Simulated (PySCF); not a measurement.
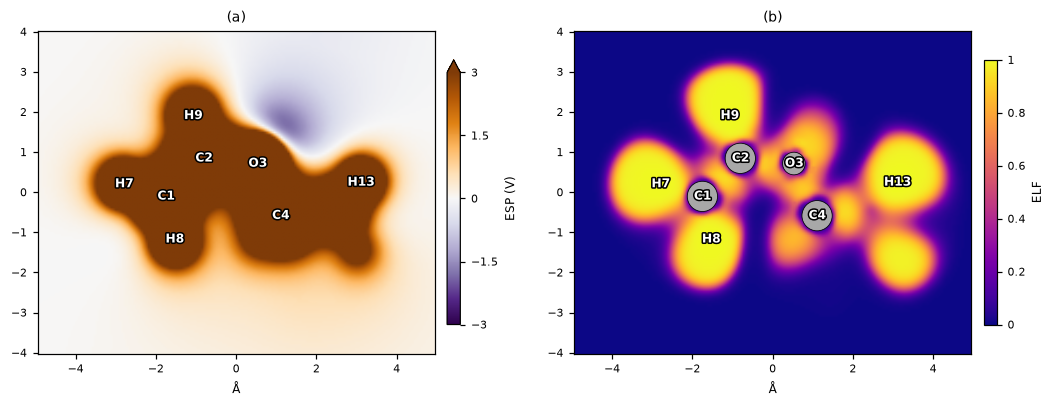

C5H10O. (a) electrostatic potential; (b) electron localisation function on the plane of atoms C1, C2 and O3. Grey discs cover the atomic cores in the ELF map.

Geometry: PBE0-D3(BJ)/def2-SVP.

Theory: PBE0/pcSseg-1, SCF density, in a chloroform solvent model, non-relativistic in PySCF 2.14.0.

```xyz
16

C     2.3163    0.1709    0.3802
C     1.6858    0.2589   -0.7974
O     0.3711    0.2964   -1.0568
C    -0.5574    0.2541    0.0205
C    -1.8609   -0.2519   -0.5604
C    -0.6926    1.6246    0.6619
H     3.4059    0.1310    0.3854
H     1.8045    0.1340    1.3430
H     2.2510    0.3026   -1.7337
H    -0.1901   -0.4734    0.7684
H    -1.7227   -1.2430   -1.0154
H    -2.6293   -0.3284    0.2227
H    -2.2232    0.4370   -1.3387
H     0.2757    1.9959    1.0253
H    -1.3876    1.5843    1.5139
H    -1.0843    2.3460   -0.0715
```

What does the map show?

Answer. Atoms in the plane: C, O and H.
C–C (1.34 Å): the ELF peaks at about 0.95 between the atoms; a multiple bond.
C–O (1.34 Å): the ELF peaks at about 0.90 between the atoms; a polar covalent bond.
C–H (1.09 Å): the ELF climbs to about 1 towards the hydrogen, as it does in any bond to H (an ordinary covalent bond to hydrogen).
C–O (1.42 Å): the ELF peaks at about 0.90 between the atoms, as expected for a polar covalent bond.
The ELF also peaks beside O3, away from the bonds: lone-pair regions.
Outside the dense part of the molecule the potential is most negative (−1.8 V) near O3.

Time and hardware: the PBE0/pcSseg-1 NMR shielding run behind this (16 atoms in its input) took 17 s (wall time) on one thread of Arm Neoverse V2, with a peak memory of 0.87 GiB. The host was shared with other jobs, which can slow a run.
